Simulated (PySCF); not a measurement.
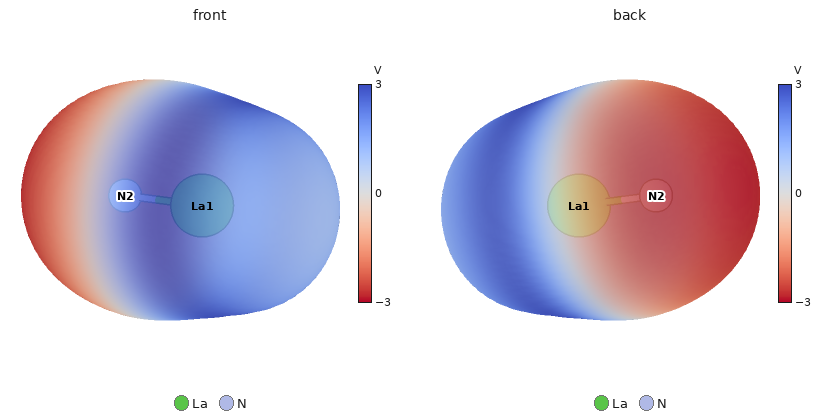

Figure 1: LaN. The molecular electrostatic potential painted on the density surface at 0.001 e/bohr³, seen from the front and from behind; the colour scale runs from red (negative) to blue (positive).

All numbers below come from PySCF, PBE0/x2c-SVPall, spin-free X2C-1e, Gaussian nucleus, at a bond length of 1.801 Å.

### Which sites attract a positive test charge, and which a negative one?

A positive charge is drawn to the negative regions and a negative charge to the positive ones. The most negative region (about −2.9 V, or −67 kcal/mol for a unit charge) lies over N2, the most positive (about +2.9 V, or +67 kcal/mol for a unit charge) over La1. N2 is a likely acceptor of a hydrogen bond.
